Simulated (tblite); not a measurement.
## C7H4F4O: geometry relaxation

The run: geometry relaxation of C7H4F4O. Method and program: GFN2-xTB geometry optimisation, gas phase (tblite 0.8.0).

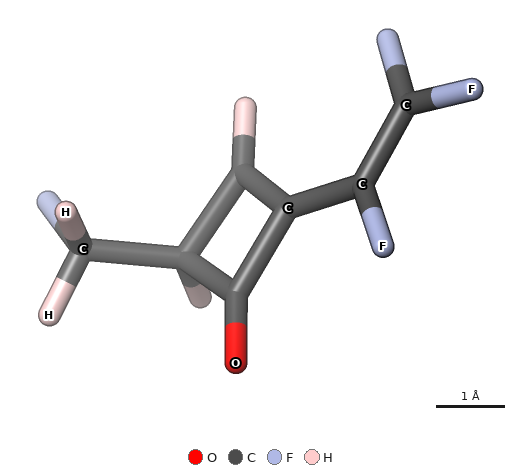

Figure 1. The input geometry (stick view, seen at a tilt). Bond lengths as drawn: C–C 1.34 to 1.55 Å, C–F 1.34 to 1.37 Å, C–H 1.08 to 1.09 Å and C–O 1.20 Å.

**Input**
```
{"job": {"xc": "GFN2-xTB", "basis": "xTB", "kind": "relax"}, "charge": 0, "multiplicity": 1}
O     -0.789000     0.502400    -2.240300
C     -0.557100     0.466500    -1.061600
C      0.639000     0.128700    -0.251000
C      2.009300    -0.242000    -0.802500
F      2.149900    -0.280200    -2.130000
C      3.060100    -0.551300    -0.035200
F      2.973000    -0.532500     1.311100
F      4.246500    -0.870300    -0.608500
C     -0.005500     0.293300     0.925800
C     -1.334000     0.696000     0.256300
C     -2.513300    -0.229600     0.446000
F     -2.958700    -0.082400     1.728100
H      0.275900     0.203600     1.977400
H     -1.609900     1.748000     0.381900
H     -2.256900    -1.273100     0.303000
H     -3.336800     0.031900    -0.211900
```

The first line tells a small driver script what to run in tblite; the rest is the geometry in Å.

Run on 1 CPU thread, shared host.

Launched with:
```bash
OMP_NUM_THREADS=1 python <driver script> task.json out
```

**Log**
```
step      E/eV     max force
  0   -1086.15821    2.109
  1   -1086.29327    1.600
  2   -1086.36477    1.194
  3   -1086.40307    0.508
  4   -1086.41705    0.348
  5   -1086.42777    0.311
  6   -1086.44052    0.282
  7   -1086.44310    0.169
  8   -1086.44554    0.166
  9   -1086.44721    0.148
 10   -1086.44881    0.115
 11   -1086.45014    0.134
 12   -1086.45187    0.168
 13   -1086.45385    0.170
 14   -1086.45607    0.124
 15   -1086.45826    0.128
 16   -1086.46015    0.102
 17   -1086.46145    0.092
 18   -1086.46224    0.103
 19   -1086.46293    0.101
 20   -1086.46395    0.089
 21   -1086.46555    0.119
 22   -1086.46741    0.130
 23   -1086.46880    0.080
 24   -1086.46955    0.072
 25   -1086.47002    0.061
 26   -1086.47051    0.060
 27   -1086.47087    0.044
 28   -1086.47105    0.038
 29   -1086.47105    0.038
 30   -1086.47111    0.033
 31   -1086.47128    0.021
 32   -1086.47131    0.017
 33   -1086.47135    0.019
 34   -1086.47141    0.023
 35   -1086.47145    0.023
 36   -1086.47150    0.029
 37   -1086.47154    0.035
 38   -1086.47158    0.021
 39   -1086.47163    0.025
 40   -1086.47168    0.019
 41   -1086.47172    0.016
 42   -1086.47177    0.019
 43   -1086.47180    0.021
 44   -1086.47182    0.012
 45   -1086.47183    0.006
 46   -1086.47184    0.007
 47   -1086.47184    0.007
 48   -1086.47185    0.007
 49   -1086.47185    0.005
 50   -1086.47186    0.007
 51   -1086.47187    0.011
 52   -1086.47187    0.009
 53   -1086.47188    0.009
 54   -1086.47189    0.007
 55   -1086.47190    0.010
 56   -1086.47191    0.012
 57   -1086.47192    0.014
 58   -1086.47193    0.012
 59   -1086.47194    0.007
 60   -1086.47195    0.007
 61   -1086.47196    0.006
 62   -1086.47196    0.007
 63   -1086.47197    0.008
 64   -1086.47197    0.008
 65   -1086.47198    0.008
 66   -1086.47198    0.005
 67   -1086.47199    0.005
 68   -1086.47199    0.007
 69   -1086.47200    0.010
 70   -1086.47201    0.010
 71   -1086.47201    0.005
 72   -1086.47202    0.005
 73   -1086.47202    0.007
 74   -1086.47203    0.009
 75   -1086.47203    0.007
 76   -1086.47204    0.005
 77   -1086.47204    0.005
 78   -1086.47204    0.005
 79   -1086.47205    0.006
 80   -1086.47205    0.006
 81   -1086.47206    0.005
 82   -1086.47206    0.004
```

**Trajectory as extended XYZ (Å, eV, eV/Å), 12 frames, from step=0 to step=82**
```
16
Properties=species:S:1:pos:R:3:forces:R:3 step=0 energy=-1086.15821
O    -0.7890    0.5024   -2.2403   -0.1490   0.0640   1.0580
C    -0.5571    0.4665   -1.0616    0.2610  -0.1040  -0.9200
C     0.6390    0.1287   -0.2510    1.7360  -0.4740  -1.1000
C     2.0093   -0.2420   -0.8025   -1.6760   0.3740   1.2030
F     2.1499   -0.2802   -2.1300   -0.2310   0.0850   0.2230
C     3.0601   -0.5513   -0.0352    0.3070  -0.0230  -0.2140
F     2.9730   -0.5325    1.3111    0.6400  -0.1770  -1.1460
F     4.2465   -0.8703   -0.6085   -0.8270   0.2000   1.2730
C    -0.0055    0.2933    0.9258   -0.1090   0.1380  -0.0710
C    -1.3340    0.6960    0.2563    0.6220   0.0650  -0.2680
C    -2.5133   -0.2296    0.4460   -0.0310   0.3200   0.2460
F    -2.9587   -0.0824    1.7281   -0.2790  -0.1440   0.3260
H     0.2759    0.2036    1.9774   -0.1690   0.0160  -0.6450
H    -1.6099    1.7480    0.3819   -0.0920  -0.1690   0.2090
H    -2.2569   -1.2731    0.3030    0.1910  -0.3130   0.0270
H    -3.3368    0.0319   -0.2119   -0.1960   0.1420  -0.2020
16
Properties=species:S:1:pos:R:3:forces:R:3 step=7 energy=-1086.44310
O    -0.8296    0.5119   -2.2402   -0.0960   0.0280  -0.0020
C    -0.5427    0.4638   -1.0877   -0.0900  -0.0010  -0.0840
C     0.6634    0.1215   -0.2912   -0.0420   0.0200   0.0070
C     1.9696   -0.2399   -0.7729    0.0040   0.0170   0.0100
F     2.0985   -0.2636   -2.1113    0.0430  -0.0180   0.0860
C     3.0431   -0.5411   -0.0349    0.1460  -0.0510   0.0680
F     3.0485   -0.5540    1.2894   -0.0960   0.0280  -0.0280
F     4.2294   -0.8679   -0.5114    0.0040   0.0000   0.0020
C     0.0073    0.3007    0.8811    0.0530  -0.0730  -0.1230
C    -1.3085    0.6903    0.2412    0.0090   0.0560  -0.0460
C    -2.5056   -0.2214    0.4576   -0.0250  -0.0270   0.0270
F    -2.9779   -0.0955    1.7380   -0.0030   0.0220   0.0590
H     0.2717    0.2009    1.9152    0.0750  -0.0230   0.0180
H    -1.6063    1.7255    0.4089   -0.0170   0.0780   0.0560
H    -2.2421   -1.2723    0.3181    0.0430  -0.0870   0.0040
H    -3.3266    0.0501   -0.2113   -0.0080   0.0270  -0.0550
16
Properties=species:S:1:pos:R:3:forces:R:3 step=14 energy=-1086.45607
O    -0.8938    0.5267   -2.2453    0.0480   0.0090   0.0180
C    -0.5667    0.4762   -1.1039   -0.0770  -0.0100   0.0060
C     0.6539    0.1214   -0.3223    0.0320   0.0330  -0.0430
C     1.9759   -0.2400   -0.7683    0.0270  -0.0360  -0.0630
F     2.1359   -0.2749   -2.1004    0.0240  -0.0020  -0.1220
C     3.0448   -0.5437   -0.0199   -0.0680   0.0250   0.0290
F     3.0241   -0.5469    1.3033   -0.0020  -0.0020   0.0390
F     4.2373   -0.8699   -0.4849   -0.0960   0.0270   0.0640
C     0.0106    0.2910    0.8553    0.1060  -0.0150  -0.0220
C    -1.3095    0.6965    0.2420    0.0390   0.0200  -0.0420
C    -2.5012   -0.2224    0.4613   -0.0120   0.0020   0.0290
F    -2.9750   -0.0900    1.7403   -0.0320   0.0250   0.0410
H     0.3082    0.1833    1.8781    0.0140  -0.0310   0.0970
H    -1.6041    1.7299    0.4372   -0.0020   0.0060   0.0030
H    -2.2314   -1.2740    0.3323    0.0310  -0.0440  -0.0170
H    -3.3166    0.0457   -0.2163   -0.0330  -0.0070  -0.0160
16
Properties=species:S:1:pos:R:3:forces:R:3 step=22 energy=-1086.46741
O    -0.9311    0.5481   -2.2528    0.0260   0.0070   0.0880
C    -0.5832    0.4893   -1.1174   -0.0710   0.0250   0.0550
C     0.6541    0.1315   -0.3680    0.0100  -0.0370   0.0440
C     1.9754   -0.2399   -0.8044    0.0530  -0.0050   0.0350
F     2.1830   -0.2909   -2.1279   -0.0310   0.0180  -0.0790
C     3.0098   -0.5339   -0.0056    0.0170  -0.0030  -0.0150
F     2.9395   -0.5258    1.3167   -0.0270   0.0120  -0.0160
F     4.2185   -0.8657   -0.4187   -0.0150  -0.0040   0.0480
C     0.0400    0.2775    0.8294   -0.0460   0.0130  -0.0370
C    -1.2958    0.6932    0.2531   -0.0010   0.0250  -0.1280
C    -2.4894   -0.2275    0.4784    0.0210   0.0620  -0.0190
F    -2.9852   -0.0741    1.7480    0.0530  -0.0370  -0.0120
H     0.3524    0.1459    1.8476    0.0170  -0.0120  -0.0020
H    -1.5856    1.7273    0.4644    0.0190  -0.0710   0.0020
H    -2.2105   -1.2803    0.3559   -0.0310   0.0340   0.0620
H    -3.2995    0.0341   -0.2101    0.0060  -0.0300  -0.0240
16
Properties=species:S:1:pos:R:3:forces:R:3 step=29 energy=-1086.47105
O    -0.9364    0.5600   -2.2514   -0.0060   0.0110  -0.0090
C    -0.5854    0.4939   -1.1182    0.0040   0.0090  -0.0100
C     0.6561    0.1285   -0.3785   -0.0080  -0.0050   0.0030
C     1.9780   -0.2385   -0.8202   -0.0100  -0.0100   0.0030
F     2.1819   -0.2886   -2.1449    0.0040   0.0110   0.0070
C     3.0001   -0.5308   -0.0060    0.0030  -0.0040  -0.0050
F     2.8940   -0.5125    1.3148    0.0030   0.0040  -0.0090
F     4.2179   -0.8683   -0.3815    0.0070  -0.0020   0.0080
C     0.0457    0.2701    0.8209   -0.0080  -0.0040   0.0050
C    -1.2907    0.6917    0.2498    0.0010  -0.0050   0.0070
C    -2.4842   -0.2257    0.4807    0.0120  -0.0090   0.0060
F    -2.9753   -0.0697    1.7513    0.0010   0.0370  -0.0070
H     0.3661    0.1305    1.8356   -0.0090  -0.0030   0.0030
H    -1.5758    1.7225    0.4724   -0.0020  -0.0040  -0.0070
H    -2.2067   -1.2796    0.3777    0.0040  -0.0090  -0.0190
H    -3.2930    0.0253   -0.2140    0.0040  -0.0180   0.0240
16
Properties=species:S:1:pos:R:3:forces:R:3 step=37 energy=-1086.47154
O    -0.9352    0.5690   -2.2525    0.0040   0.0040  -0.0350
C    -0.5846    0.4951   -1.1199    0.0080   0.0090   0.0170
C     0.6553    0.1246   -0.3789   -0.0090   0.0060   0.0030
C     1.9779   -0.2414   -0.8200   -0.0110   0.0080  -0.0010
F     2.1822   -0.2838   -2.1450    0.0070  -0.0070   0.0100
C     3.0008   -0.5325   -0.0060    0.0050   0.0020  -0.0010
F     2.8946   -0.5118    1.3148   -0.0020  -0.0060  -0.0110
F     4.2195   -0.8688   -0.3801   -0.0030   0.0020   0.0030
C     0.0438    0.2679    0.8200   -0.0060  -0.0030  -0.0050
C    -1.2910    0.6909    0.2471   -0.0010   0.0000  -0.0080
C    -2.4829   -0.2269    0.4814    0.0030  -0.0010   0.0060
F    -2.9692   -0.0582    1.7521   -0.0090  -0.0050   0.0030
H     0.3597    0.1277    1.8360    0.0030  -0.0030   0.0020
H    -1.5786    1.7211    0.4695    0.0060  -0.0020  -0.0040
H    -2.2045   -1.2810    0.3809   -0.0010  -0.0020   0.0130
H    -3.2955    0.0172   -0.2108    0.0060   0.0000   0.0060
16
Properties=species:S:1:pos:R:3:forces:R:3 step=44 energy=-1086.47182
O    -0.9269    0.5802   -2.2583   -0.0050   0.0020  -0.0010
C    -0.5833    0.4981   -1.1238    0.0080   0.0010   0.0000
C     0.6542    0.1243   -0.3804    0.0020   0.0000   0.0010
C     1.9776   -0.2409   -0.8197   -0.0020   0.0030  -0.0030
F     2.1844   -0.2828   -2.1442    0.0010  -0.0020   0.0000
C     3.0003   -0.5325   -0.0058   -0.0010  -0.0020   0.0020
F     2.8933   -0.5151    1.3148   -0.0020  -0.0030  -0.0010
F     4.2193   -0.8678   -0.3798   -0.0030   0.0020   0.0020
C     0.0406    0.2654    0.8174    0.0040   0.0070   0.0000
C    -1.2928    0.6900    0.2427    0.0050  -0.0040   0.0100
C    -2.4827   -0.2284    0.4849    0.0000   0.0020   0.0000
F    -2.9674   -0.0514    1.7554   -0.0040   0.0020  -0.0030
H     0.3541    0.1229    1.8341    0.0030  -0.0010  -0.0060
H    -1.5792    1.7206    0.4648   -0.0010  -0.0050  -0.0020
H    -2.2026   -1.2831    0.3937   -0.0010   0.0040   0.0020
H    -3.2966    0.0095   -0.2073   -0.0040  -0.0050   0.0000
16
Properties=species:S:1:pos:R:3:forces:R:3 step=52 energy=-1086.47187
O    -0.9272    0.5835   -2.2583   -0.0020  -0.0010  -0.0020
C    -0.5831    0.4992   -1.1241    0.0030  -0.0010   0.0000
C     0.6547    0.1255   -0.3814   -0.0010  -0.0030   0.0000
C     1.9781   -0.2401   -0.8205   -0.0020   0.0000  -0.0010
F     2.1861   -0.2832   -2.1448    0.0000   0.0040   0.0000
C     2.9997   -0.5330   -0.0057    0.0010   0.0010   0.0010
F     2.8911   -0.5177    1.3148   -0.0010   0.0000  -0.0010
F     4.2193   -0.8669   -0.3787   -0.0020  -0.0020   0.0020
C     0.0417    0.2658    0.8169   -0.0020   0.0010  -0.0030
C    -1.2926    0.6891    0.2426    0.0010  -0.0010   0.0090
C    -2.4828   -0.2289    0.4856    0.0010  -0.0020   0.0010
F    -2.9694   -0.0481    1.7549   -0.0010   0.0010  -0.0010
H     0.3566    0.1221    1.8330   -0.0020   0.0030  -0.0080
H    -1.5802    1.7195    0.4639    0.0010   0.0010   0.0030
H    -2.2024   -1.2836    0.3979    0.0010  -0.0020   0.0030
H    -3.2970    0.0056   -0.2076    0.0050   0.0010  -0.0040
16
Properties=species:S:1:pos:R:3:forces:R:3 step=59 energy=-1086.47194
O    -0.9301    0.5877   -2.2580    0.0000  -0.0010  -0.0050
C    -0.5845    0.5002   -1.1246    0.0000  -0.0040  -0.0020
C     0.6544    0.1250   -0.3842    0.0000   0.0040   0.0020
C     1.9784   -0.2397   -0.8221    0.0000   0.0000  -0.0020
F     2.1888   -0.2797   -2.1460    0.0020   0.0020  -0.0030
C     2.9982   -0.5337   -0.0055   -0.0010  -0.0030   0.0000
F     2.8863   -0.5218    1.3148   -0.0030   0.0020   0.0010
F     4.2189   -0.8675   -0.3754   -0.0010   0.0000  -0.0040
C     0.0433    0.2660    0.8148    0.0000  -0.0020   0.0040
C    -1.2921    0.6881    0.2435    0.0000   0.0000   0.0050
C    -2.4818   -0.2303    0.4870    0.0000   0.0000  -0.0020
F    -2.9747   -0.0421    1.7529   -0.0010   0.0000  -0.0030
H     0.3611    0.1241    1.8299   -0.0010   0.0000   0.0070
H    -1.5807    1.7178    0.4667    0.0020   0.0030   0.0000
H    -2.2010   -1.2855    0.4070    0.0050   0.0020   0.0020
H    -3.2921    0.0002   -0.2120   -0.0020  -0.0010  -0.0010
16
Properties=species:S:1:pos:R:3:forces:R:3 step=67 energy=-1086.47199
O    -0.9309    0.5882   -2.2575   -0.0010  -0.0010  -0.0040
C    -0.5848    0.5004   -1.1242   -0.0010  -0.0010  -0.0030
C     0.6544    0.1254   -0.3847    0.0000   0.0030   0.0010
C     1.9782   -0.2387   -0.8236    0.0010   0.0000   0.0000
F     2.1906   -0.2759   -2.1472   -0.0050   0.0010  -0.0010
C     2.9966   -0.5352   -0.0062    0.0030   0.0020   0.0010
F     2.8825   -0.5239    1.3139    0.0020  -0.0030   0.0020
F     4.2175   -0.8686   -0.3751    0.0020  -0.0020   0.0000
C     0.0441    0.2657    0.8149    0.0000   0.0020   0.0020
C    -1.2916    0.6880    0.2444    0.0000   0.0010   0.0020
C    -2.4811   -0.2308    0.4875    0.0010   0.0010   0.0000
F    -2.9792   -0.0380    1.7505    0.0000   0.0000  -0.0010
H     0.3621    0.1249    1.8302    0.0000  -0.0030   0.0020
H    -1.5794    1.7178    0.4679   -0.0030   0.0020   0.0000
H    -2.1972   -1.2857    0.4133   -0.0010   0.0010   0.0010
H    -3.2893   -0.0047   -0.2154    0.0020  -0.0020  -0.0010
16
Properties=species:S:1:pos:R:3:forces:R:3 step=74 energy=-1086.47203
O    -0.9319    0.5857   -2.2570    0.0010  -0.0020   0.0050
C    -0.5848    0.5010   -1.1237   -0.0030   0.0040   0.0030
C     0.6549    0.1278   -0.3841    0.0000   0.0000   0.0000
C     1.9782   -0.2366   -0.8241    0.0020   0.0000   0.0010
F     2.1888   -0.2709   -2.1481    0.0030   0.0000   0.0000
C     2.9963   -0.5361   -0.0073   -0.0010  -0.0020   0.0000
F     2.8808   -0.5285    1.3128    0.0020  -0.0010   0.0020
F     4.2170   -0.8713   -0.3753    0.0000   0.0000  -0.0040
C     0.0447    0.2671    0.8156   -0.0020   0.0020   0.0000
C    -1.2912    0.6891    0.2455   -0.0030   0.0000  -0.0090
C    -2.4799   -0.2310    0.4879    0.0000   0.0000   0.0000
F    -2.9848   -0.0336    1.7474    0.0000   0.0010  -0.0010
H     0.3626    0.1238    1.8307    0.0000   0.0010   0.0010
H    -1.5798    1.7190    0.4684   -0.0020  -0.0050   0.0000
H    -2.1931   -1.2856    0.4202   -0.0010   0.0010   0.0010
H    -3.2853   -0.0109   -0.2203    0.0030   0.0010   0.0020
16
Properties=species:S:1:pos:R:3:forces:R:3 step=82 energy=-1086.47206
O    -0.9326    0.5835   -2.2563    0.0010   0.0010   0.0010
C    -0.5849    0.5018   -1.1230   -0.0010   0.0000   0.0010
C     0.6553    0.1303   -0.3833    0.0000  -0.0010  -0.0010
C     1.9786   -0.2342   -0.8235    0.0000  -0.0010   0.0010
F     2.1900   -0.2658   -2.1475   -0.0010   0.0020   0.0010
C     2.9963   -0.5380   -0.0079    0.0000   0.0000  -0.0010
F     2.8822   -0.5341    1.3123    0.0030  -0.0010  -0.0010
F     4.2159   -0.8736   -0.3791    0.0010  -0.0010   0.0020
C     0.0446    0.2687    0.8163    0.0010   0.0010   0.0000
C    -1.2915    0.6895    0.2457    0.0000   0.0000  -0.0020
C    -2.4792   -0.2316    0.4881   -0.0010  -0.0010  -0.0010
F    -2.9896   -0.0279    1.7444   -0.0020  -0.0010  -0.0010
H     0.3619    0.1243    1.8313    0.0010   0.0020   0.0010
H    -1.5826    1.7186    0.4687    0.0030   0.0000  -0.0010
H    -2.1906   -1.2860    0.4272    0.0000  -0.0020   0.0010
H    -3.2814   -0.0164   -0.2249   -0.0040   0.0000   0.0010
```

**Summary**

```csv
quantity,value
outcome,converged
total energy,−1086.4721 eV
wall time,0.61 s
peak memory,1.4 GiB
```

Hardware: one thread of AMD EPYC 7B13. The machine was shared with other jobs.
